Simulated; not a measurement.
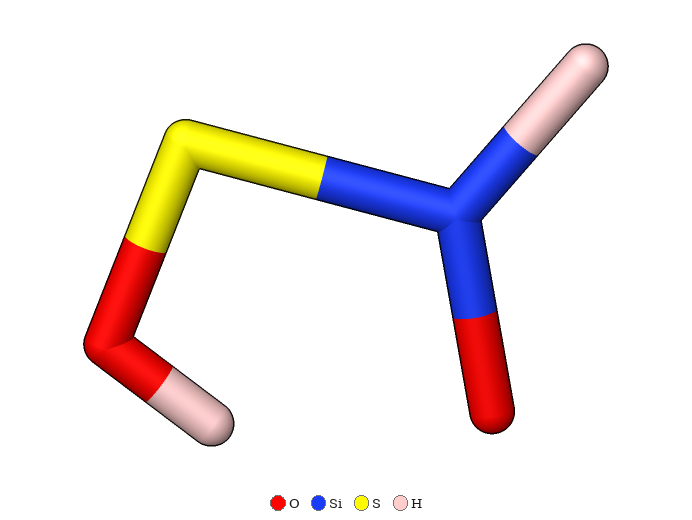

Computed geometry: PBE0-D4/def2-TZVP optimisation. No frequency run is at hand to confirm it as a minimum. Properties computed with RKS PBE0-D4/def2-TZVPP.

Predict the main results.

The species is H2O2SSi.
- HOMO energy (Kohn–Sham orbital): −7.51 eV
- LUMO energy (Kohn–Sham orbital): −1.86 eV
- HOMO–LUMO gap: 5.65 eV

The PBE0-D4/def2-TZVPP run behind this (6 atoms in its input) needed 2.5 s of wall time on 2 threads of Intel Xeon. The host was shared, so the time is rough. The program was a development build.
